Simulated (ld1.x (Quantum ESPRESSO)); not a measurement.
# Te: generating and testing a TM potential, part 2 of 2

Aim: build the potential from the settings below, then test how well it stands in for the atom: other configurations, scattering, ghost states and the plane-wave cutoff that it needs.

ld1.x (Quantum ESPRESSO) 7.5; LDA (PW92), scalar-relativistic. Step numbers count through all parts.

### Step 3. Configuration tests

Te.test.in reads:

```
 &input
   title='Te', zed=52., rel=1, dft='PW', iswitch=2,
   config='[Kr] 4d10 5s2 5p4 5d-2'
 /
 &test
   file_pseudo='Te.UPF', nconf=10,
   configts(1)='5s2 5p4',
   configts(2)='5s2 5p3',
   configts(3)='5s2 5p2',
   configts(4)='5s2 5p1',
   configts(5)='5s2 5p4.3',
   configts(6)='5s1 5p5',
   configts(7)='5s2 5p3.5',
   configts(8)='5s2 5p0',
   configts(9)='5s2 5p4', lsdts(9)=1,
   configts(10)='5s2 5p3', lsdts(10)=1
 /
```

Run with:

```
$ ld1.x < Te.test.in > Te.test.out
```

Te.test.out, the pseudopotential blocks, each with the warnings that came before it:

```text
     ---------------------- Testing the pseudopotential ----------------------

     Te
     scalar relativistic calculation

     atomic number is 52.00   valence charge is  6.00
     dft =PW   lsd =0 sic =0 latt =0  beta=0.20 tr2=1.0E-14
     mesh =1245 r(mesh) =  99.36066 xmin = -7.00 dx = 0.01250

     n l     nl             e AE (Ry)        e PS (Ry)    De AE-PS (Ry)
     1 0     5S   1( 2.00)       -1.12876       -1.12877        0.00000
     2 1     5P   1( 4.00)       -0.44916       -0.44916        0.00000

     eps = 1.2E-17  iter =  6

     Etot =  -13577.696645 Ry,   -6788.848323 Ha, -184733.973871 eV
     Etotps =   -16.228489 Ry,      -8.114245 Ha,    -220.799843 eV

     Ekin =       4.576770 Ry,       2.288385 Ha,      62.270129 eV
     Encl =     -26.434711 Ry,     -13.217356 Ha,    -359.662567 eV
     Ehrt =      13.177768 Ry,       6.588884 Ha,     179.292668 eV
     Ecxc =      -3.298869 Ry,      -1.649434 Ha,     -44.883397 eV
     Epseu=      -4.249447 Ry,      -2.124724 Ha,     -57.816677 eV

     ---------------------- End of pseudopotential test ----------------------

     ---------------------- Testing the pseudopotential ----------------------

     Te
     scalar relativistic calculation

     atomic number is 52.00   valence charge is  6.00
     dft =PW   lsd =0 sic =0 latt =0  beta=0.20 tr2=1.0E-14
     mesh =1245 r(mesh) =  99.36066 xmin = -7.00 dx = 0.01250

     n l     nl             e AE (Ry)        e PS (Ry)    De AE-PS (Ry)
     1 0     5S   1( 2.00)       -1.74434       -1.74348       -0.00086
     2 1     5P   1( 3.00)       -1.02096       -1.02022       -0.00074

     eps = 3.4E-15  iter =  7

     Etot =  -13576.968285 Ry,   -6788.484143 Ha, -184724.064028 eV
     Etotps =   -15.500222 Ry,      -7.750111 Ha,    -210.891263 eV
     dEtot_ae =       0.728360 Ry
     dEtot_ps =       0.728267 Ry,   Delta E=       0.000093 Ry

     Ekin =       4.178513 Ry,       2.089257 Ha,      56.851569 eV
     Encl =     -22.629056 Ry,     -11.314528 Ha,    -307.883986 eV
     Ehrt =       9.798699 Ry,       4.899350 Ha,     133.318093 eV
     Ecxc =      -2.781438 Ry,      -1.390719 Ha,     -37.843394 eV
     Epseu=      -4.066940 Ry,      -2.033470 Ha,     -55.333544 eV

     ---------------------- End of pseudopotential test ----------------------

     ---------------------- Testing the pseudopotential ----------------------

     Te
     scalar relativistic calculation

     atomic number is 52.00   valence charge is  6.00
     dft =PW   lsd =0 sic =0 latt =0  beta=0.20 tr2=1.0E-14
     mesh =1245 r(mesh) =  99.36066 xmin = -7.00 dx = 0.01250

     n l     nl             e AE (Ry)        e PS (Ry)    De AE-PS (Ry)
     1 0     5S   1( 2.00)       -2.43060       -2.42704       -0.00355
     2 1     5P   1( 2.00)       -1.66013       -1.65695       -0.00318

     eps = 4.0E-16  iter =  7

     Etot =  -13575.632948 Ry,   -6787.816474 Ha, -184705.895845 eV
     Etotps =   -14.166280 Ry,      -7.083140 Ha,    -192.742061 eV
     dEtot_ae =       2.063697 Ry
     dEtot_ps =       2.062209 Ry,   Delta E=       0.001488 Ry

     Ekin =       3.551668 Ry,       1.775834 Ha,      48.322899 eV
     Encl =     -18.476025 Ry,      -9.238013 Ha,    -251.379130 eV
     Ehrt =       6.669616 Ry,       3.334808 Ha,      90.744746 eV
     Ecxc =      -2.207776 Ry,      -1.103888 Ha,     -30.038322 eV
     Epseu=      -3.703762 Ry,      -1.851881 Ha,     -50.392255 eV

     ---------------------- End of pseudopotential test ----------------------

     ---------------------- Testing the pseudopotential ----------------------

     Te
     scalar relativistic calculation

     atomic number is 52.00   valence charge is  6.00
     dft =PW   lsd =0 sic =0 latt =0  beta=0.20 tr2=1.0E-14
     mesh =1245 r(mesh) =  99.36066 xmin = -7.00 dx = 0.01250

     n l     nl             e AE (Ry)        e PS (Ry)    De AE-PS (Ry)
     1 0     5S   1( 2.00)       -3.17060       -3.16046       -0.01013  !
     2 1     5P   1( 1.00)       -2.35084       -2.34130       -0.00954  !

     eps = 1.8E-15  iter =  9

     Etot =  -13573.631776 Ry,   -6786.815888 Ha, -184678.668514 eV
     Etotps =   -12.170455 Ry,      -6.085227 Ha,    -165.587475 eV
     dEtot_ae =       4.064869 Ry
     dEtot_ps =       4.058034 Ry,   Delta E=       0.006835 Ry

     Ekin =       2.713791 Ry,       1.356895 Ha,      36.923006 eV
     Encl =     -14.140266 Ry,      -7.070133 Ha,    -192.388120 eV
     Ehrt =       3.998007 Ry,       1.999004 Ha,      54.395661 eV
     Ecxc =      -1.612198 Ry,      -0.806099 Ha,     -21.935069 eV
     Epseu=      -3.129789 Ry,      -1.564895 Ha,     -42.582953 eV

     ---------------------- End of pseudopotential test ----------------------

     ---------------------- Testing the pseudopotential ----------------------

     Te
     scalar relativistic calculation

     atomic number is 52.00   valence charge is  6.00
     dft =PW   lsd =0 sic =0 latt =0  beta=0.20 tr2=1.0E-14
     mesh =1245 r(mesh) =  99.36066 xmin = -7.00 dx = 0.01250

     n l     nl             e AE (Ry)        e PS (Ry)    De AE-PS (Ry)
     1 0     5S   1( 2.00)       -0.96215       -0.96223        0.00007
     2 1     5P   1( 4.30)       -0.29455       -0.29462        0.00007

     eps = 5.9E-16  iter =  9

     Etot =  -13577.807945 Ry,   -6788.903973 Ha, -184735.488183 eV
     Etotps =   -16.339828 Ry,      -8.169914 Ha,    -222.314687 eV
     dEtot_ae =      -0.111300 Ry
     dEtot_ps =      -0.111339 Ry,   Delta E=       0.000039 Ry

     Ekin =       4.649494 Ry,       2.324747 Ha,      63.259590 eV
     Encl =     -27.472472 Ry,     -13.736236 Ha,    -373.782026 eV
     Ehrt =      14.193634 Ry,       7.096817 Ha,     193.114226 eV
     Ecxc =      -3.436234 Ry,      -1.718117 Ha,     -46.752351 eV
     Epseu=      -4.274249 Ry,      -2.137125 Ha,     -58.154125 eV

     ---------------------- End of pseudopotential test ----------------------

     ---------------------- Testing the pseudopotential ----------------------

     Te
     scalar relativistic calculation

     atomic number is 52.00   valence charge is  6.00
     dft =PW   lsd =0 sic =0 latt =0  beta=0.20 tr2=1.0E-14
     mesh =1245 r(mesh) =  99.36066 xmin = -7.00 dx = 0.01250

     n l     nl             e AE (Ry)        e PS (Ry)    De AE-PS (Ry)
     1 0     5S   1( 1.00)       -1.18452       -1.18355       -0.00097
     2 1     5P   1( 5.00)       -0.48898       -0.48894       -0.00004

     eps = 3.3E-15  iter = 12

     Etot =  -13577.009015 Ry,   -6788.504507 Ha, -184724.618185 eV
     Etotps =   -15.541272 Ry,      -7.770636 Ha,    -211.449775 eV
     dEtot_ae =       0.687630 Ry
     dEtot_ps =       0.687217 Ry,   Delta E=       0.000413 Ry

     Ekin =       4.916791 Ry,       2.458395 Ha,      66.896349 eV
     Encl =     -26.130467 Ry,     -13.065233 Ha,    -355.523111 eV
     Ehrt =      12.897636 Ry,       6.448818 Ha,     175.481274 eV
     Ecxc =      -3.238867 Ry,      -1.619434 Ha,     -44.067036 eV
     Epseu=      -3.986364 Ry,      -1.993182 Ha,     -54.237251 eV

     ---------------------- End of pseudopotential test ----------------------

     ---------------------- Testing the pseudopotential ----------------------

     Te
     scalar relativistic calculation

     atomic number is 52.00   valence charge is  6.00
     dft =PW   lsd =0 sic =0 latt =0  beta=0.20 tr2=1.0E-14
     mesh =1245 r(mesh) =  99.36066 xmin = -7.00 dx = 0.01250

     n l     nl             e AE (Ry)        e PS (Ry)    De AE-PS (Ry)
     1 0     5S   1( 2.00)       -1.42623       -1.42595       -0.00028
     2 1     5P   1( 3.50)       -0.72531       -0.72507       -0.00024

     eps = 3.7E-15  iter =  7

     Etot =  -13577.403996 Ry,   -6788.701998 Ha, -184729.992182 eV
     Etotps =   -15.935812 Ry,      -7.967906 Ha,    -216.817765 eV
     dEtot_ae =       0.292649 Ry
     dEtot_ps =       0.292677 Ry,   Delta E=      -0.000029 Ry

     Ekin =       4.407131 Ry,       2.203566 Ha,      59.962076 eV
     Encl =     -24.588439 Ry,     -12.294219 Ha,    -334.542755 eV
     Ehrt =      11.473915 Ry,       5.736958 Ha,     156.110568 eV
     Ecxc =      -3.049735 Ry,      -1.524867 Ha,     -41.493753 eV
     Epseu=      -4.178685 Ry,      -2.089342 Ha,     -56.853901 eV

     ---------------------- End of pseudopotential test ----------------------

     BEWARE! Errors in PS-KS equations
     Warning: n=1, l=0 expected 0 nodes, found 1
     Warning: n=2, l=1 expected 0 nodes, found 2
     ---------------------- Testing the pseudopotential ----------------------

     Te
     scalar relativistic calculation

     atomic number is 52.00   valence charge is  6.00
     dft =PW   lsd =0 sic =0 latt =0  beta=0.20 tr2=1.0E-14
     mesh =1245 r(mesh) =  99.36066 xmin = -7.00 dx = 0.01250

     n l     nl             e AE (Ry)        e PS (Ry)    De AE-PS (Ry)
     1 0     5S   1( 2.00)       -3.95217       -3.99540        0.04323  !
     2 1     5P   1( 0.00)       -3.08034       -3.08034        0.00000

     eps = 5.0E-29  iter = 15

     Etot =  -13570.919545 Ry,   -6785.459772 Ha, -184641.766720 eV
     Etotps =    -7.990801 Ry,      -3.995400 Ha,    -108.720383 eV
     dEtot_ae =       6.777101 Ry
     dEtot_ps =       8.237688 Ry,   Delta E=      -1.460588 Ry

     Ekin =      -7.990801 Ry,      -3.995400 Ha,    -108.720383 eV
     Encl =       0.000000 Ry,       0.000000 Ha,       0.000000 eV
     Ehrt =       0.000000 Ry,       0.000000 Ha,       0.000000 eV
     Ecxc =       0.000000 Ry,       0.000000 Ha,       0.000000 eV

     ---------------------- End of pseudopotential test ----------------------

     ---------------------- Testing the pseudopotential ----------------------

     Te
     scalar relativistic calculation

     atomic number is 52.00   valence charge is  6.00
     dft =PW   lsd =1 sic =0 latt =0  beta=0.20 tr2=1.0E-14
     mesh =1245 r(mesh) =  99.36066 xmin = -7.00 dx = 0.01250

     n l     nl             e AE (Ry)        e PS (Ry)    De AE-PS (Ry)
     1 0     5S   1( 1.00)       -1.16028       -1.16971        0.00943  !
     2 1     5P   1( 3.00)       -0.48059       -0.48517        0.00458
     1 0     5S   2( 1.00)       -1.08291       -1.06705       -0.01586  !
     2 1     5P   2( 1.00)       -0.40448       -0.39598       -0.00850  !

     eps = 6.7E-15  iter = 14

     Etot =  -13577.734432 Ry,   -6788.867216 Ha, -184734.487990 eV
     Etotps =   -16.272811 Ry,      -8.136406 Ha,    -221.402876 eV
     dEtot_ae =      -0.037787 Ry
     dEtot_ps =      -0.044322 Ry,   Delta E=       0.006535 Ry

     Ekin =       4.599113 Ry,       2.299556 Ha,      62.574116 eV
     Encl =     -26.465661 Ry,     -13.232830 Ha,    -360.083662 eV
     Ehrt =      13.209622 Ry,       6.604811 Ha,     179.726060 eV
     Ecxc =      -3.352533 Ry,      -1.676267 Ha,     -45.613541 eV
     Epseu=      -4.263351 Ry,      -2.131676 Ha,     -58.005849 eV

     ---------------------- End of pseudopotential test ----------------------

     ---------------------- Testing the pseudopotential ----------------------

     Te
     scalar relativistic calculation

     atomic number is 52.00   valence charge is  6.00
     dft =PW   lsd =1 sic =0 latt =0  beta=0.20 tr2=1.0E-14
     mesh =1245 r(mesh) =  99.36066 xmin = -7.00 dx = 0.01250

     n l     nl             e AE (Ry)        e PS (Ry)    De AE-PS (Ry)
     1 0     5S   1( 1.00)       -1.79460       -1.80726        0.01266  !
     2 1     5P   1( 3.00)       -1.07238       -1.07851        0.00613  !
     1 0     5S   2( 1.00)       -1.65829       -1.62341       -0.03488  !
     2 1     5P   2( 0.00)       -0.93335       -0.91168       -0.02167  !

     eps = 9.4E-15  iter = 19

     Etot =  -13577.070532 Ry,   -6788.535266 Ha, -184725.455170 eV
     Etotps =   -15.622926 Ry,      -7.811463 Ha,    -212.560743 eV
     dEtot_ae =       0.626113 Ry
     dEtot_ps =       0.605563 Ry,   Delta E=       0.020550 Ry

     Ekin =       4.235521 Ry,       2.117760 Ha,      57.627198 eV
     Encl =     -22.690519 Ry,     -11.345260 Ha,    -308.720241 eV
     Ehrt =       9.860716 Ry,       4.930358 Ha,     134.161879 eV
     Ecxc =      -2.923847 Ry,      -1.461923 Ha,     -39.780960 eV
     Epseu=      -4.104798 Ry,      -2.052399 Ha,     -55.848618 eV

     ---------------------- End of pseudopotential test ----------------------
```

1 test gave no usable energy difference (5s2 5p0).

Energies count from the reference configuration 5s2 5p4; the error is all-electron less pseudo. Spin-polarised rows fill open shells by Hund's rule and count from the unpolarised reference.

```csv
valence configuration,charge,ΔE all-electron (eV),error AE − PS (meV)
5s2 5p3,+1,9.910,+1.3
5s2 5p2,+2,28.078,+20
5s2 5p1,+3,55.305,+93
5s2 5p4.3,-0.3,-1.514,+0.5
5s1 5p5,0,9.356,+5.6
5s2 5p3.5,+0.5,3.982,-0.4
5s2 5p4 (spin-polarised),0,-0.514,+89
5s2 5p3 (spin-polarised),+1,8.519,+280
```

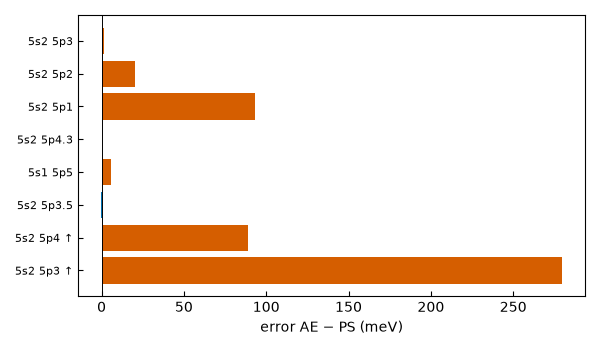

Error of the potential in each test configuration; ↑ marks spin-polarised tests.

### Step 4. Logarithmic derivatives

Taken from the files of the generation run. The phase is arctan(r·u′/u) with u = r·R, unwrapped, with energies in Ry. A pole is an energy at which the radial function vanishes at the test radius. The pseudo phase is shifted by a multiple of π to meet the all-electron one at the reference energy. Levels narrower than the energy grid can be missing from the poles. The last column is the largest difference on the grid between −1 and +1 Ry.

| channel | radius (bohr) | reference (Ry) | poles AE | poles PS | window around the reference with phases within 0.05 rad (Ry) | largest difference near zero (rad) |
| --- | --- | --- | --- | --- | --- | --- |
| s | 2.54 | -1.13 | 0.02 | -0.07, 1.38 | below 0.4 | 0.395 |
| p | 2.54 | -0.45 | 1.38 | 1.38 | below 4.7 | 0.000 |
| d | 2.54 | 0.20 | 3.76 | 1.28 | -2.7 to 0.6 | 0.282 |

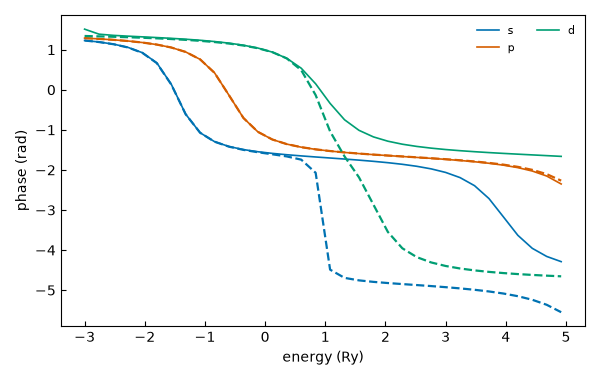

All-electron (solid) and pseudo (dashed) phases against energy.

### Step 5. Cutoff and ghost test in a Bessel basis

This step uses the generator's waves and projectors in a separate script. Basis: spherical Bessel functions vanishing at 20 bohr, q² up to the cutoff; potential fixed at the reference.

All-electron valence levels (Ry): 5s -1.1288, 5p -0.4492. The lowest levels of each channel (Ry) by cutoff; the last column sums, over occupied levels, occupation times the distance from the level at 400 Ry. A positive value at high cutoff is not a bound level.

```csv
cutoff (Ry),s #1,s #2,p #1,p #2,d #1,f #1,Σ f·Δε (mRy)
8,-18.6237,-1.0792,-0.4506,0.0271,0.0590,0.1139,104.8
12,-30.7100,-1.1061,-0.4507,0.0263,0.0588,0.1139,51.5
21,-39.6773,-1.1126,-7.1832,-0.4484,0.0588,0.1139,35.5
30,-40.2369,-1.1229,-12.7283,-0.4490,0.0586,0.1139,12.4
35,-40.2590,-1.1259,-13.9944,-0.4491,0.0585,0.1139,5.8
40,-40.2786,-1.1267,-14.5012,-0.4491,0.0584,0.1139,4.2
50,-40.3915,-1.1270,-15.1976,-0.4492,0.0583,0.1139,3.6
70,-40.5238,-1.1283,-15.6534,-0.4492,0.0581,0.1139,0.9
90,-40.5613,-1.1284,-15.7276,-0.4492,0.0580,0.1139,0.6
400,-40.6046,-1.1288,-15.7336,-0.4492,0.0580,0.1139,0.0
```

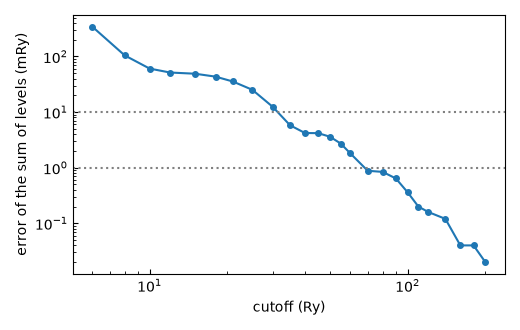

Occupation-weighted error of the valence levels against the cutoff; the dotted lines mark 10 and 1 mRy.

The sum stays within 10 mRy from 35 Ry and within 1 mRy from 70 Ry. The sum leaves out empty levels, which can need more. Ghost test: ghost states, bound below the all-electron valence or empty levels of the same l: s at -552.5 eV, p at -214.1 eV.

### Step 6. Summary of results

This closing draws on all 2 parts.

| quantity | value |
| --- | --- |
| cutoffs for 10 and 1 mRy, occupied levels | 35 Ry and 70 Ry |
| bound ghosts | s at -552.45 eV, p at -214.07 eV |
| largest test error (AE − PS), unpolarised tests | +93 meV, for 5s2 5p1 (1 test unsolved) |
| largest phase difference near zero energy, channels read | 0.395 rad |

**Reading.** A bound ghost (s, p) makes it unfit for use: electrons can fall into a state that the atom doesn't have. By total energies transferability is fair where solved: the largest error is 93 meV on 55.3 eV, for 5s2 5p1. That test lies far up in energy; among those under 40 eV, nearer to bonding, the largest error is 20 meV. The spin-polarised tests miss by far more, up to 280 meV (5s2 5p3). Of the tests 1 gave no usable energy difference, which is a warning in itself. It counts as soft on the atom at that tolerance, with 35 Ry needed at the looser tolerance. The slowest occupied level is 5s: taken alone it needs 60 Ry to come within 1 mRy, against 18 Ry for 5p. Near zero energy the largest phase difference among the channels read is 0.39 rad, in the s channel. In the d channel the atom's pole at 3.76 Ry sits lower, at 1.28 Ry, in the pseudo curve. The pseudo curves have a pole with no partner nearby in the atom's: s at 1.38 Ry. At positive energy that is a spurious or a displaced resonance. All of this concerns the isolated atom, not yet a solid.

Timing: the calculation behind this needed 1.5 s of wall time on one thread of Arm Neoverse V2. The machine was shared with other jobs, which can slow a run.
